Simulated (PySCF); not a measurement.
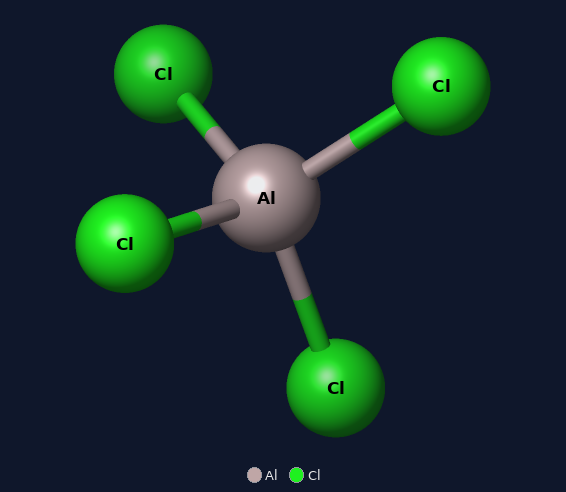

Charge −1, singlet. The geometry was computed by an optimisation with B3LYP/def2-SVPD. Properties computed with RKS-based B3LYP, Al def2-SVPD, Cl def2-SVPD; non-relativistic; density fitting (PySCF 2.14.0).

Computed properties:

The species is AlCl₄⁻ (`[Cl][Al-]([Cl])([Cl])[Cl]`).
- HOMO energy (Kohn–Sham orbital): −4.28 eV
- mean static polarisability: 89.9 bohr³

The PySCF run behind this (5 atoms in its input) needed 17 s of wall time on 4 threads (processor not recorded).
